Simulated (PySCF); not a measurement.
## Electronic structure of C5H13B in real space

| atom | x (Å) | y (Å) | z (Å) |
| --- | --- | --- | --- |
| C | 2.5709 | 0.9165 | -0.8218 |
| B | 2.1445 | -0.5870 | -0.6680 |
| C | 0.7060 | -1.0437 | -0.2154 |
| C | -0.3184 | 0.0374 | 0.1338 |
| C | -1.6713 | -0.5550 | 0.5240 |
| C | -2.6894 | 0.5261 | 0.8665 |
| H | 1.9543 | 1.6247 | -0.2754 |
| H | 3.6108 | 1.0888 | -0.5516 |
| H | 2.4916 | 1.1797 | -1.8781 |
| H | 2.9202 | -1.4271 | -0.9392 |
| H | 0.8089 | -1.7171 | 0.6430 |
| H | 0.2872 | -1.6768 | -1.0062 |
| H | 0.0556 | 0.6399 | 0.9646 |
| H | -0.4544 | 0.7006 | -0.7231 |
| H | -2.0521 | -1.1608 | -0.3022 |
| H | -1.5425 | -1.2157 | 1.3851 |
| H | -2.8536 | 1.1794 | 0.0119 |
| H | -2.3358 | 1.1342 | 1.6968 |
| H | -3.6423 | 0.0830 | 1.1478 |

Geometry: GFN2-xTB.

Level of theory: wB97X-D/def2-SVPD, SCF density, gas phase in PySCF.

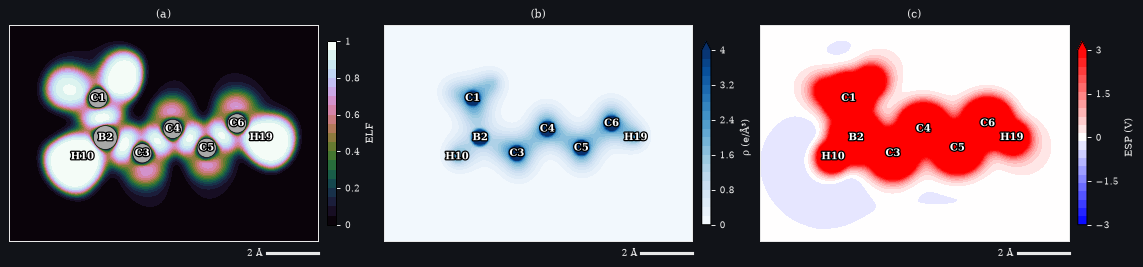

Figure 1. (a) electron localisation function; (b) total electron density; (c) molecular electrostatic potential on the plane of atoms C5, C6 and H19. Grey discs cover the atomic cores in the ELF map.

Read the bonding off the picture.

Answer. Atoms in the plane: C, B and H. C–C (1.52 Å): ρ at the midpoint is about 1.6 e/Å³; the ELF peaks at about 0.95 between the atoms: a covalent bond. C–B (1.57 Å): the density is about 1.4 e/Å³ at the midpoint; the ELF peaks at about 1 between the atoms; a shared electron pair. C–H (1.09 Å): the density is about 1.9 e/Å³ at the midpoint; the ELF climbs to about 1 towards the hydrogen, as it does in any bond to H: an ordinary covalent bond to hydrogen. B–H (1.18 Å): ρ at the midpoint is about 1.3 e/Å³; the ELF climbs to about 1 towards the hydrogen (a covalent bond by its length). In this plane, outside the dense part of the molecule, the potential is most negative (−0.4 V) near H10.

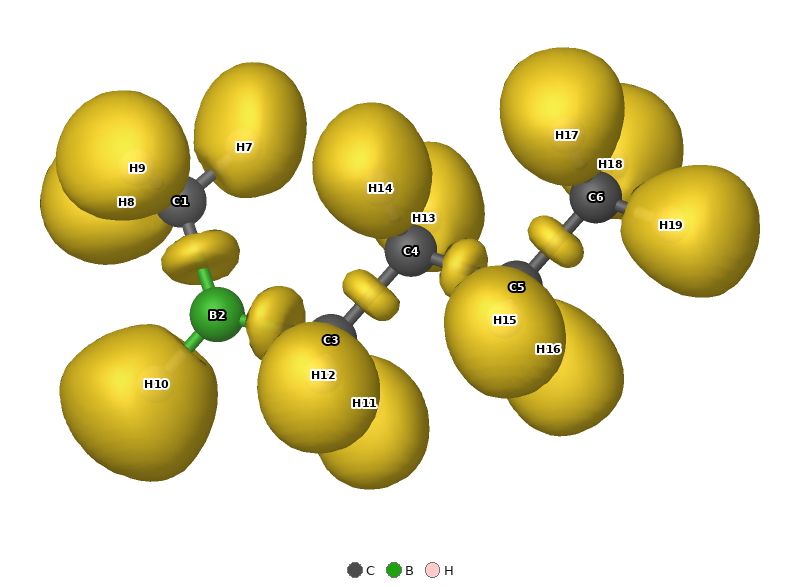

Figure 2. Isosurface of the electron localisation function at 0.85 (yellow), seen at a tilt. Only the valence region is drawn (cores and ρ < 0.01 e/Å³ removed).

Identify the bonds, lone pairs and shells in this picture.

Answer. The ELF exceeds this value in two regions between bonded B–C atoms (shared pairs), three regions between bonded C–C atoms (shared pairs) and 13 regions around hydrogen nuclei.

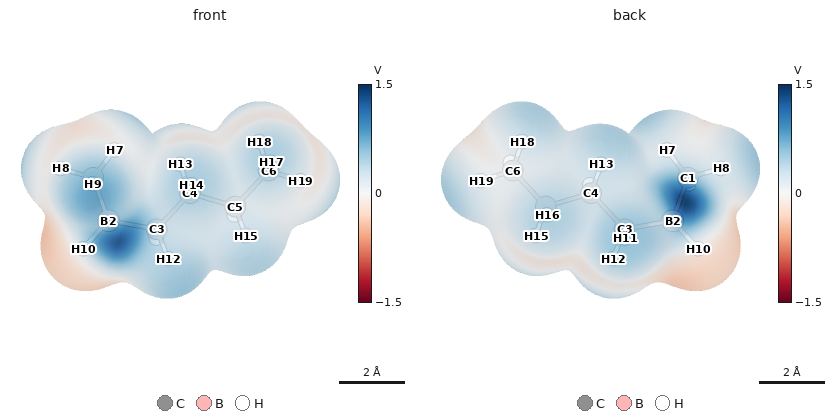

Figure 3. The electrostatic potential painted on the density surface at 0.002 e/bohr³, seen from the front and from behind; the colour scale runs from red (negative) to blue (positive).

Describe the electrostatic potential map.

Answer. The most negative region (about −0.4 V, or −9 kcal/mol for a unit charge) lies over H10, the most positive (about +1.3 V, or +30 kcal/mol for a unit charge) over B2.

What dipole moment does the calculation give?

Answer. Its dipole moment is 0.31 D.

Timing: the TDDFT wB97X-D/def2-SVPD run behind this (19 atoms in its input) took 89 s of wall time on one thread of Arm Neoverse N1, with a peak memory of 0.97 GiB. The host was shared with other jobs, which can slow a run.
